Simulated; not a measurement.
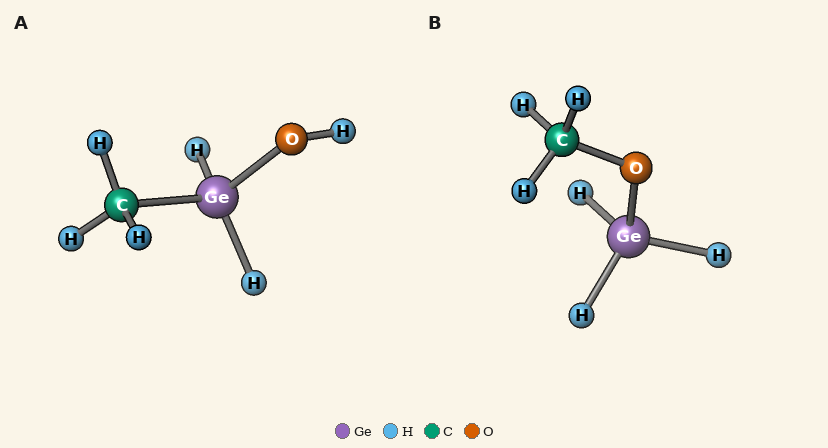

2 stationary structures of one formula. Geometries: PBE0-D4/def2-TZVP. Electronic energies: CCSD(T)/CBS (MP2 limit from def2-TZVPP and def2-QZVPP plus CCSD(T) − MP2), without zero-point energy. Each is one conformer, not always the lowest.

Which structure is the most stable?

A is lowest (a minimum); B lies 23.0 kcal/mol above it (a minimum).

Give E(B) − E(A) in kcal/mol at these levels too: PBE0-D4/def2-TZVP; SPW92 (LDA)/def2-TZVPP; B97M-V/def2-TZVPP; PBE-D4/def2-TZVPP; CAM-B3LYP-D4/def2-TZVPP; RHF-CCSD(T) (frozen core)/def2-TZVPP; r2SCAN-D4/def2-TZVPP; B2PLYP (frozen core)/def2-TZVPP.

```tsv
level	E(B) − E(A) (kcal/mol)
PBE0-D4/def2-TZVP	+20.9
SPW92 (LDA)/def2-TZVPP	+20.7
B97M-V/def2-TZVPP	+20.6
PBE-D4/def2-TZVPP	+21.2
CAM-B3LYP-D4/def2-TZVPP	+20.3
RHF-CCSD(T) (frozen core)/def2-TZVPP	+22.3
r2SCAN-D4/def2-TZVPP	+21.8
B2PLYP (frozen core)/def2-TZVPP	+21.6
```

Time and hardware: 16 of the runs behind this (inputs of 9 atoms) needed 0.6 to 63 s of wall time each (median 2.4 s), on 4 threads of Arm Neoverse V1 or Arm Neoverse V2. The hosts were shared, and the program was a development build.
